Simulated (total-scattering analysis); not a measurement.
# Liquid Cu₅₆Zr₄₄: how large must the simulated box be?

The plot shows four simulated samples of liquid Cu₅₆Zr₄₄ at 1920 K that differ in the number of atoms. The method: classical molecular dynamics, Finnis-Sinclair Cu-Zr potential (Mendelev, file CuZr_mm.eam.fs of the LAMMPS distribution). Each curve is an average over some 8 ps.

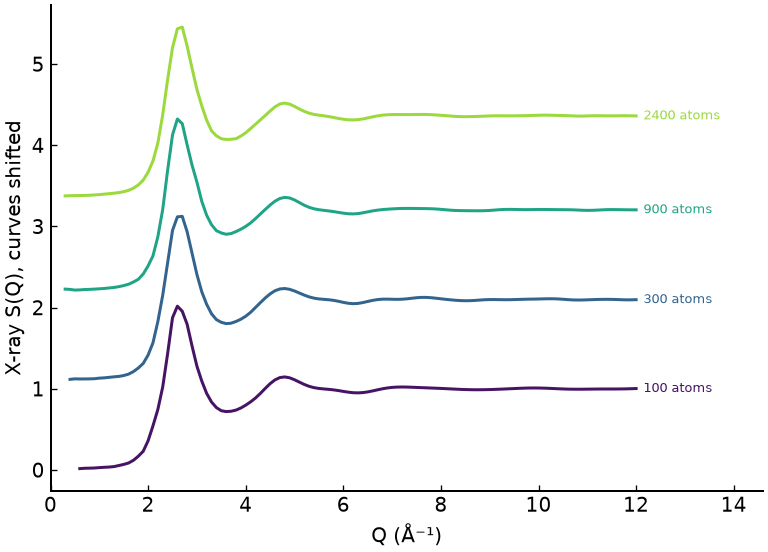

| number of atoms | density (g/cm³) | highest peak of S(Q) (Å⁻¹) | S there |
| --- | --- | --- | --- |
| 100 | 6.81 | 2.61 | 2.02 |
| 300 | 6.81 | 2.65 | 2.04 |
| 900 | 6.80 | 2.63 | 2.13 |
| 2400 | 6.80 | 2.66 | 2.12 |

A box of edge L only holds waves with Q of 2π/L and up: 0.51 Å⁻¹ for 100 atoms, 0.18 Å⁻¹ for 2400. So a larger box shows more of S(Q) at small Q.

Wall times in the study that this comes from, which may hold more runs than are used here (LAMMPS), all on 1 thread of Intel Xeon Platinum 8488C (Sapphire Rapids), shared host:

| run | formula | atoms | wall time |
| --- | --- | --- | --- |
| dynamics of 13960 steps in all | Zr11Cu14 | 100 | 4.8 s |
| dynamics of 13972 steps in all | Zr133Cu167 | 300 | 14 s |
| dynamics of 13954 steps in all | Zr133Cu167 | 900 | 39 s |
| dynamics of 13973 steps in all | Zr133Cu167 | 2400 | 1.9 min |
